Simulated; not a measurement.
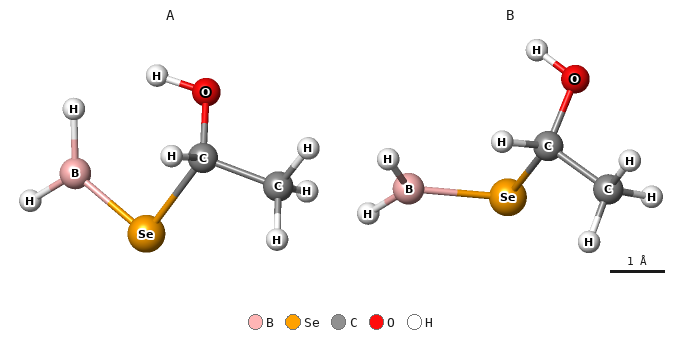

Two geometries of C2H7BOSe, drawn at one scale. One is the start of a relaxation, the other its converged end. The picture is a ball-and-stick view, seen at a tilt.

Theory: RKS PBE0-D4/def2-TZVP. (force threshold 0.005 eV/Å; at most 150 steps)

Question: Which geometry has the lower energy?

Answer: Structure B is the relaxed one. The start comes from PBE-D4/def2-SVP. The energy falls by 7.27 kJ/mol in 49 accepted moves (58 points after the start). The largest force component goes from 0.66 to 0.0029 eV/Å. The line search rejected the trial steps at points 16, 24, 31, 38, 41, 42, 49, 50 and more of the run, counted from 0. The forces were under the threshold at step 26 (counted from 0), but the run went on from there. An H atom moves most after the best rigid fit: 1.47 Å. By element the largest moves are H 1.47 Å, Se 1.14 Å, O 0.59 Å, B 0.41 Å, C 0.40 Å. Some distances before and after: C–Se 2.070 → 2.002 Å, B–H 1.221 → 1.195 Å, H–O 0.979 → 0.962 Å, C–H 1.108 → 1.092 Å. Among the angles between lasting bonds that change: H–B–H 120.4° → 122.6°, Se–C–C 108.1° → 110.1°. Among other motions, groups turn about C–Se by about 70°.

The PBE0-D4/def2-TZVP relaxation behind this (12 atoms in its input) took 4 min of wall time on 4 threads of Arm Neoverse V1. The command was `dft run in.yaml --threads 4 --pin off --events-out ev --progress --plain --max-ram 10444MiB`. The host was shared with other jobs. The program was a development build.
